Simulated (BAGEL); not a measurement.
# C2H3BClO− (SMILES C#C[BH-](O)Cl) at HF/STO-3G (density fitting with qzvpp-jkfit)

Aim: the energy change on altering one bond length of C2H3BClO− at HF/STO-3G (density fitting with qzvpp-jkfit), from 2 runs. 

The calculation is run with BAGEL 1.2.2.

4 further runs of the same task are left out: 4 that didn't finish.

**1. The structure to begin with**

C2H3BClO−: 8 atoms, total charge -1, spin state singlet. SMILES: `C#C[BH-](O)Cl`. The shape is that of a GFN2-xTB optimisation. This is one conformer, not always the lowest.

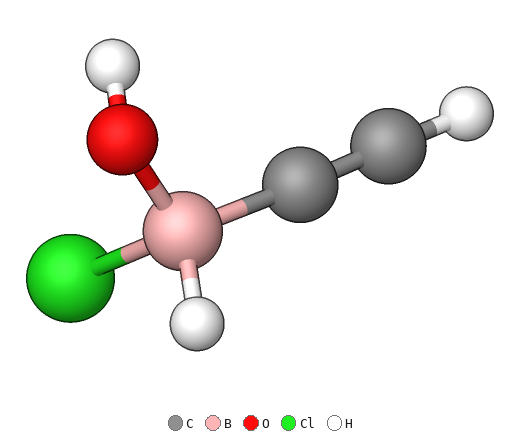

The structure, seen from a chosen angle (carbon grey, boron pink, oxygen red, chlorine green, hydrogen white).

**2. The energy at HF/STO-3G (density fitting with qzvpp-jkfit)**

The input, job.json:

```json
{ "bagel" : [

{
  "title" : "molecule",
  "basis" : "sto-3g",
  "df_basis" : "qzvpp-jkfit",
  "angstrom" : true,
  "geometry" : [
    { "atom" : "C", "xyz" : [   -0.196040,    1.124900,    1.618570 ] },
    { "atom" : "C", "xyz" : [    0.107710,    0.494530,    0.640580 ] },
    { "atom" : "B", "xyz" : [    0.454340,   -0.348130,   -0.637670 ] },
    { "atom" : "O", "xyz" : [   -0.100980,   -1.672050,   -0.652340 ] },
    { "atom" : "Cl", "xyz" : [   -0.406480,    0.712710,   -2.107740 ] },
    { "atom" : "H", "xyz" : [   -0.449160,    1.690210,    2.474070 ] },
    { "atom" : "H", "xyz" : [    1.618170,   -0.369320,   -0.918960 ] },
    { "atom" : "H", "xyz" : [   -1.027560,   -1.632840,   -0.416520 ] }
  ]
},
{ "title" : "hf", "charge" : -1 },
{ "title" : "print", "file" : "orbitals.molden", "orbitals" : true }

]}
```

On the command line:

```console
BAGEL_NUM_THREADS=1 BAGEL job.json > job.out
```

Log:

```text
* using 1 threads per process

  ===============================================================
  ===============================================================

  *** Geometry ***

  { "atom" : "C", "xyz" : [     -0.370462,      2.125753,      3.058654 ] },
  { "atom" : "C", "xyz" : [      0.203542,      0.934526,      1.210521 ] },
  { "atom" : "B", "xyz" : [      0.858578,     -0.657870,     -1.205022 ] },
  { "atom" : "O", "xyz" : [     -0.190825,     -3.159717,     -1.232744 ] },
  { "atom" : "Cl", "xyz" : [     -0.768136,      1.346827,     -3.983051 ] },
  { "atom" : "H", "xyz" : [     -0.848789,      3.194034,      4.675315 ] },
  { "atom" : "H", "xyz" : [      3.057898,     -0.697914,     -1.736583 ] },
  { "atom" : "H", "xyz" : [     -1.941807,     -3.085620,     -0.787109 ] },

  Number of auxiliary basis functions:      484

  Since a DF basis is specified, we compute 2- and 3-index integrals:
    o Being stored without compression. Storage requirement is 0.004 GB

  Number of basis functions:       32
  Number of electrons      :       45

    * METHOD: MOLECULE                             0.14

  *** RHF ***

  === Nuclear Repulsion ===
   174.3317996833

      * DIIS with orbital gradients will be used.

  === RHF iteration (sto-3g) ===
      0       -629.19987517          0.01480340           0.02
      1       -629.28187197          0.00398271           0.02
      2       -629.28760937          0.00162408           0.02
      3       -629.28834351          0.00076740           0.02
      4       -629.28849535          0.00006805           0.02
      5       -629.28849809          0.00001528           0.02
      6       -629.28849826          0.00000678           0.02
      7       -629.28849830          0.00000269           0.02
      8       -629.28849831          0.00000080           0.02
      9       -629.28849831          0.00000033           0.02
     10       -629.28849831          0.00000013           0.02
     11       -629.28849831          0.00000003           0.02
     12       -629.28849831          0.00000001           0.02
    * SCF iteration converged.

    * Permanent dipole moment:
           (    0.497364,    -0.013792,    -0.884063) a.u.

    * METHOD: HF                                   0.29

    * METHOD: PRINT                                0.00

  ===============================================================
```

Run time: 0.6 s. Hardware: 1 thread of Arm Neoverse V2, shared host.

**3. The distorted shape at the same level**

The input, job.json:

```json
{ "bagel" : [

{
  "title" : "molecule",
  "basis" : "sto-3g",
  "df_basis" : "qzvpp-jkfit",
  "angstrom" : true,
  "geometry" : [
    { "atom" : "C", "xyz" : [       0.836945,      -0.148109,       3.382655 ] },
    { "atom" : "C", "xyz" : [       1.140695,      -0.778479,       2.404665 ] },
    { "atom" : "B", "xyz" : [       1.487325,      -1.621139,       1.126415 ] },
    { "atom" : "O", "xyz" : [       0.932005,      -2.945059,       1.111745 ] },
    { "atom" : "Cl", "xyz" : [      -0.406480,       0.712710,      -2.107740 ] },
    { "atom" : "H", "xyz" : [       0.583825,       0.417201,       4.238155 ] },
    { "atom" : "H", "xyz" : [       2.651155,      -1.642329,       0.845125 ] },
    { "atom" : "H", "xyz" : [       0.005425,      -2.905849,       1.347565 ] }
  ]
},

{ "title" : "hf", "charge" : -1 },

{ "title" : "print", "file" : "orbitals.molden", "orbitals" : true }

]}
```

On the command line:

```console
BAGEL_NUM_THREADS=1 BAGEL job.json > job.out
```

Log:

```text
* using 1 threads per process

  ===============================================================
  ===============================================================

  *** Geometry ***

  { "atom" : "C", "xyz" : [      1.581597,     -0.279885,      6.392292 ] },
  { "atom" : "C", "xyz" : [      2.155601,     -1.471112,      4.544158 ] },
  { "atom" : "B", "xyz" : [      2.810637,     -3.063509,      2.128616 ] },
  { "atom" : "O", "xyz" : [      1.761234,     -5.565355,      2.100894 ] },
  { "atom" : "Cl", "xyz" : [     -0.768136,      1.346827,     -3.983051 ] },
  { "atom" : "H", "xyz" : [      1.103269,      0.788396,      8.008952 ] },
  { "atom" : "H", "xyz" : [      5.009957,     -3.103552,      1.597055 ] },
  { "atom" : "H", "xyz" : [      0.010252,     -5.491259,      2.546529 ] },

  Number of auxiliary basis functions:      484

  Since a DF basis is specified, we compute 2- and 3-index integrals:
    o Being stored without compression. Storage requirement is 0.004 GB

  Number of basis functions:       32
  Number of electrons      :       45

    * METHOD: MOLECULE                             0.14

  *** RHF ***

  === Nuclear Repulsion ===
   133.9984831090

      * DIIS with orbital gradients will be used.

  === RHF iteration (sto-3g) ===
      0       -629.10591538          0.01394609           0.02
      1       -629.17031457          0.00536929           0.02
      2       -629.17834440          0.00121194           0.02
      3       -629.17908509          0.00023051           0.02
      4       -629.17910494          0.00015078           0.02
      5       -629.17911305          0.00004962           0.02
      6       -629.17911496          0.00002166           0.02
      7       -629.17911546          0.00000769           0.02
      8       -629.17911552          0.00000284           0.02
      9       -629.17911552          0.00000114           0.02
     10       -629.17911552          0.00000036           0.02
     11       -629.17911552          0.00000021           0.02
     12       -629.17911552          0.00000007           0.02
     13       -629.17911552          0.00000003           0.02
     14       -629.17911552          0.00000001           0.02
     15       -629.17911552          0.00000001           0.02
    * SCF iteration converged.

    * Permanent dipole moment:
           (   -1.066598,     2.239644,    -4.603067) a.u.

    * METHOD: HF                                   0.34

    * METHOD: PRINT                                0.00

  ===============================================================
```

Run time: 0.64 s. Hardware: 1 thread of Arm Neoverse V2, shared host.

**4. Results**

Level: HF/STO-3G (density fitting with qzvpp-jkfit).

```
                                                              quantity          value
                                             first shape: total energy  -629.28850 Eh
                                              first shape: HOMO energy       -2.56 eV
                                              first shape: LUMO energy       15.27 eV
    first shape: HOMO–LUMO gap (to an unbound level, set by the basis)       17.83 eV
                                         distorted shape: total energy  -629.17912 Eh
                                          distorted shape: HOMO energy        1.42 eV
                                          distorted shape: LUMO energy        8.61 eV
distorted shape: HOMO–LUMO gap (to an unbound level, set by the basis)        7.19 eV
    energy change with the B3–Cl5 bond stretched from 2.007 to 4.415 Å       2.976 eV
```

What this shows: With the B3–Cl5 bond stretched from 2.007 to 4.415 Å the energy rises by 2.98 eV (69 kcal/mol). The first shape isn't relaxed at this level, so the change isn't measured from a minimum. The minimal basis adds a large error of its own. The HOMO (distorted shape) lies at positive energy, 1.42 eV: the electron is unbound at this level or held by a compact basis; values depend on the basis.
